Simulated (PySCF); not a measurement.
## Electronic structure of C6H14N2Si2 in real space

```xyz
24

C    -2.2487   -1.2232   -0.0833
N    -2.1277    0.2125   -0.0684
C    -3.2751    0.8981    0.4622
Si   -0.5606    0.9534   -0.2127
C     0.5312    0.6616    1.2870
C     1.7053   -0.0006    1.2886
Si    2.5411   -0.7234   -0.2191
N     4.1628   -0.1145   -0.3036
C     1.4815   -0.3722   -1.7311
C     0.3011    0.2796   -1.7310
H    -1.3526   -1.6830   -0.5272
H    -2.3768   -1.6545    0.9305
H    -3.1184   -1.5435   -0.6884
H    -4.1887    0.6434   -0.1085
H    -3.1398    1.9882    0.3982
H    -3.4778    0.6467    1.5242
H    -0.8302    2.4203   -0.3433
H     0.1542    1.0436    2.2494
H     2.2381   -0.1234    2.2443
H     2.6975   -2.2080   -0.0963
H     4.8647   -0.6434   -0.8085
H     4.3195    0.8817   -0.4093
H     1.8722   -0.7279   -2.6984
H    -0.2204    0.4194   -2.6908
```

Geometry: PBE0-D3(BJ)/def2-SVP.

Method: PBE0/pcSseg-1, SCF density, gas phase, non-relativistic (PySCF 2.14.0).

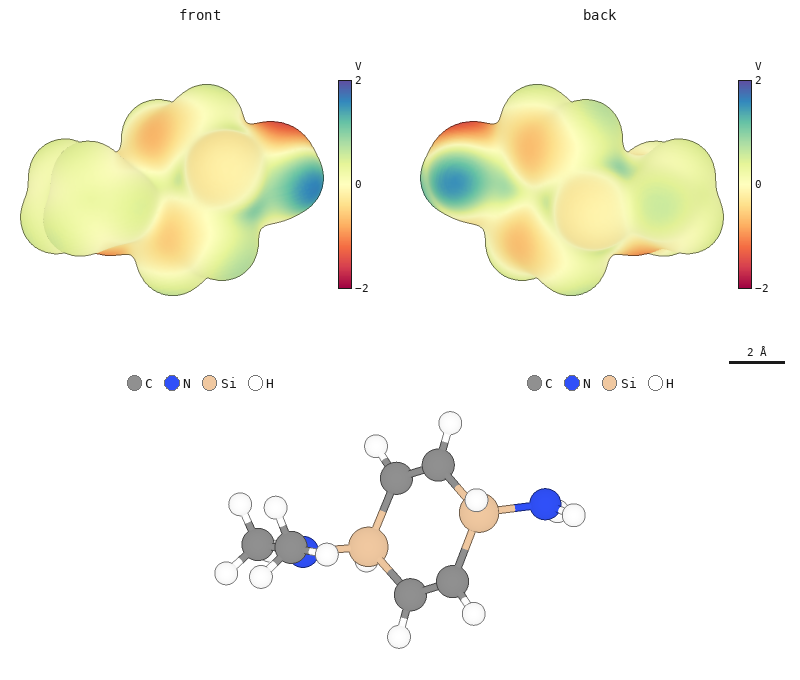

Figure 1. The molecular electrostatic potential painted on the density surface at 0.002 e/bohr³, seen from the front and from behind; the colour scale runs from red (negative) to blue (positive). The bare structure is drawn below in the same view.

Which sites attract a positive test charge, and which a negative one?

A positive charge is drawn to the negative regions and a negative charge to the positive ones. The most negative region (about −1.4 V) lies over N8, the most positive (about +1.5 V) over H21 and H22. N8 is a likely acceptor of a hydrogen bond.

How polar is the molecule by this calculation?

Its dipole moment is 0.63 D.

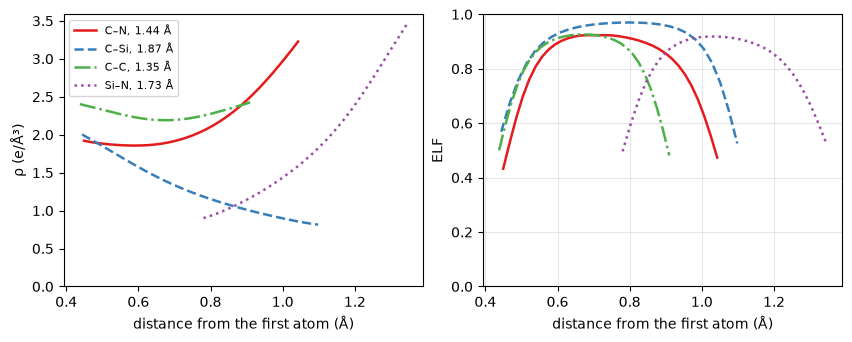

Figure 2. Electron density and ELF along straight lines between neighbouring atoms. The curves leave out the atomic cores.

Compare the contacts.

C–N (1.44 Å): ρ at the midpoint is about 1.9 e/Å³; the ELF peaks at about 0.90 between the atoms, as expected for a covalent bond.
C–Si (1.87 Å): the density is about 0.97 e/Å³ at the midpoint; the ELF peaks at about 0.95 between the atoms, as expected for a shared electron pair.
C–C (1.35 Å): ρ at the midpoint is about 2.2 e/Å³; the ELF peaks at about 0.95 between the atoms: a covalent bond.
Si–N (1.73 Å): ρ is about 1.1 e/Å³ halfway; the ELF peaks at about 0.90 between the atoms: a shared but strongly polarised pair.

The PBE0/pcSseg-1 NMR shielding run behind this (24 atoms in its input) took 2.5 min of wall time on one thread of Arm Neoverse N1, with a peak memory of 1.4 GiB. The host was shared, so the time is rough.
